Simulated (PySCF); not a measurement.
## C8H6FO: EPR calculation

System: C8H6FO, multiplicity 2, SMILES C=Cc1c(O)c[c]cc1F.
Method: UKS B3LYP, pcH-1 on C F H O, non-relativistic, mean-field spin-orbit, GIAO (PySCF 2.14.0).

It belongs to a series of runs on one base structure; here: H removed from aryl C.

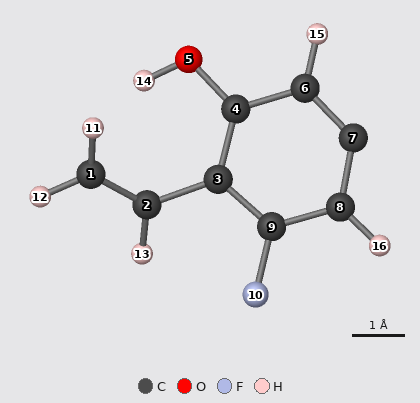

*The input geometry (ball-and-stick view, seen on its broad side; atoms are numbered from 1 in the order of the input).*

Input:
```
{"job": {"kind": "epr", "basis": "pcH-1"}, "charge": 0, "multiplicity": 2}
C     -2.418003     0.650402     0.295542
C     -1.530266     0.151814    -0.556523
C     -0.122987    -0.133897    -0.256836
C      0.680322     0.718621     0.516717
O      0.232828     1.892634     1.012683
C      2.020986     0.387222     0.761332
C      2.497161    -0.767092     0.228862
C      1.785428    -1.638404    -0.543227
C      0.465426    -1.283772    -0.784029
F     -0.290978    -2.106407    -1.542607
H     -2.191932     0.849150     1.331518
H     -3.436571     0.828120    -0.004678
H     -1.840172    -0.112645    -1.559702
H     -0.666426     2.059677     0.692929
H      2.618468     1.061284     1.353035
H      2.189117    -2.547764    -0.956428
```

The first line tells a small driver script what to run in PySCF; the rest is the geometry in Å.

Machine: 1 CPU thread, shared host.

Run as:
```bash
OMP_NUM_THREADS=1 python <driver script> task.json out
```

What the program printed:
```
UKS, coarse grid
  cycle   1  E = -483.32479423  |g| = 5.74e-01
  cycle   2  E = -483.18872949  |g| = 8.57e-01
  cycle   3  E = -483.43811174  |g| = 1.30e-01
  cycle   4  E = -483.44527377  |g| = 5.31e-02
  cycle   5  E = -483.44656425  |g| = 2.10e-02
  cycle   6  E = -483.44678355  |g| = 5.32e-03
  cycle   7  E = -483.44680412  |g| = 2.81e-03
  cycle   8  E = -483.44681133  |g| = 1.16e-03
  cycle   9  E = -483.44681565  |g| = 5.98e-04
UKS, final grid
  cycle   1  E = -483.44679150  |g| = 6.94e-04
  cycle   2  E = -483.44679146  |g| = 1.08e-03
  cycle   3  E = -483.44679205  |g| = 1.81e-04
  cycle   4  E = -483.44679216  |g| = 1.73e-04
  cycle   5  E = -483.44679223  |g| = 6.76e-05
  cycle   6  E = -483.44679223  |g| = 1.90e-05
E = -483.44679223 Eh   <S^2> = 0.7574 (exact 0.7500)
g shifts (ppm)      1          2          3
  rmc          -172       -172       -172
  gc             30         15        -49
  oz_so        -521         51        917
  total        -663       -106        696
hyperfine (MHz)  atom isotope    a_iso     a_fc   dipolar eigenvalues
    0   13C      -1.89      -1.89     -2.02      0.84      1.18
    1   13C       1.47       1.47     -0.72     -0.09      0.81
    2   13C      -6.01      -6.01     -6.03      2.08      3.94
    3   13C      79.34      79.34     -5.59     -1.37      6.96
    4   17O      -9.30      -9.30     -1.68     -0.06      1.75
    5   13C      19.28      19.28    -13.65     -1.37     15.02
    6   13C     425.12     425.12    -79.54    -62.54    142.07
    7   13C      18.38      18.38    -13.14     -1.82     14.96
    8   13C      83.76      83.76     -5.34     -0.43      5.78
    9   19F      36.36      36.36    -27.95    -11.05     39.00
   10    1H       0.96       0.96     -1.03     -0.48      1.51
   11    1H       0.79       0.79     -0.31     -0.10      0.41
   12    1H      -1.78      -1.78     -0.73     -0.42      1.16
   13    1H       5.28       5.28     -1.48     -0.92      2.40
   14    1H      64.32      64.32     -6.75     -5.66     12.41
   15    1H      62.01      62.01     -6.73     -5.63     12.36
```

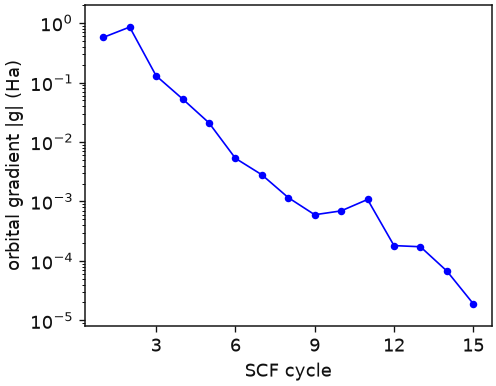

*Convergence of the self-consistent field: orbital gradient |g| against the SCF cycle.*

All cycles printed in the log are drawn one after another.

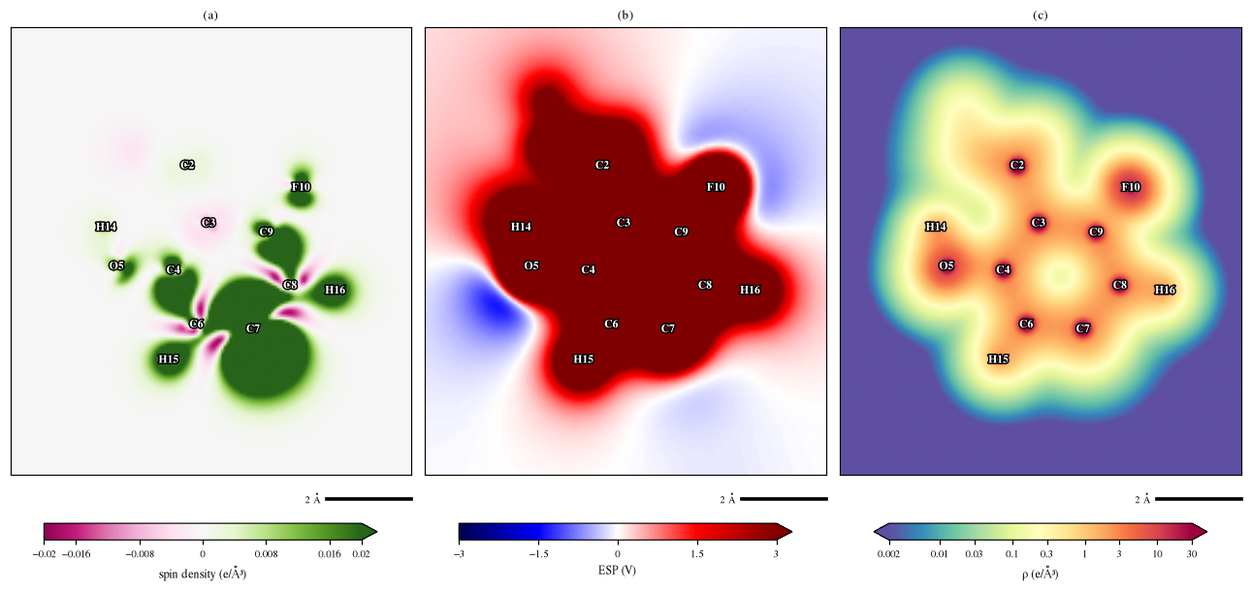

*(a) spin density; (b) molecular electrostatic potential; (c) electron density on the plane of atoms O5, C4 and C6.*

C–C (1.36 Å): ρ at the midpoint is about 2.2 e/Å³. C–F (1.35 Å): ρ is about 2.2 e/Å³ halfway, with its minimum of 1.7 e/Å³ about 0.5 Å from C. C–O (1.35 Å): ρ is about 2.4 e/Å³ halfway, with its minimum of 2 e/Å³ about 0.5 Å from C. C–C (1.39 Å): ρ at the midpoint is about 2.1 e/Å³. The unpaired spin (1 electron) lies mostly on C7 (about 0.8), in electrons by Hirshfeld's partition.

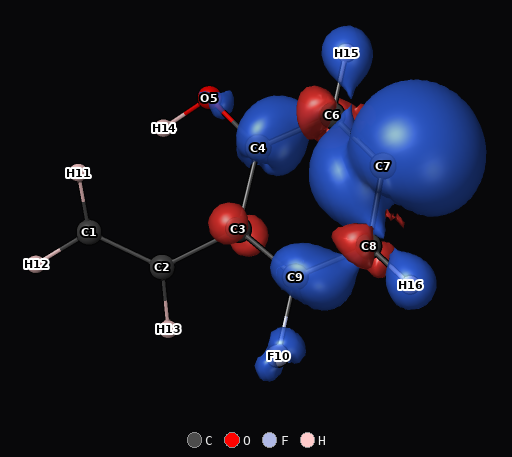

*Isosurfaces of the spin density (α minus β) at +0.015 (blue) and −0.015 e/Å³ (red), seen at a tilt.*

The unpaired spin (1 electron) lies mostly on C7 (about 0.8), in electrons by Hirshfeld's partition.

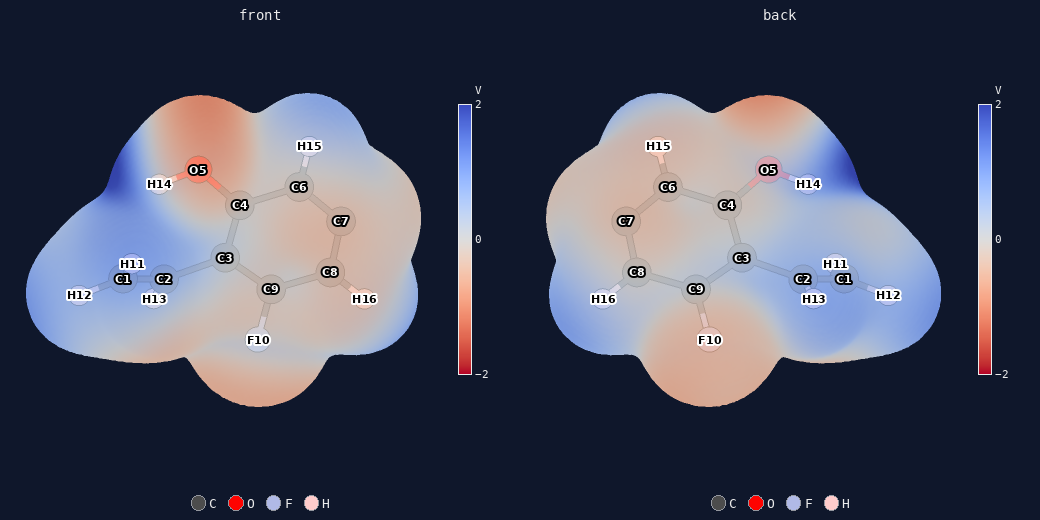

*The electrostatic potential painted on the density surface at 0.002 e/bohr³, seen at a tilt and from behind; the colour scale runs from red (negative) to blue (positive).*

A positive charge is drawn to the negative regions and a negative charge to the positive ones.

Summary:

| quantity | value |
| --- | --- |
| outcome | converged |
| total energy | −483.446792 hartree |
| ⟨S²⟩ | 0.757 |
| isotropic g | 2.0023 |
| wall time | 2.6 min |
| peak memory | 1.1 GiB |

Hardware: one thread of Arm Neoverse N1. The machine was shared with other jobs.
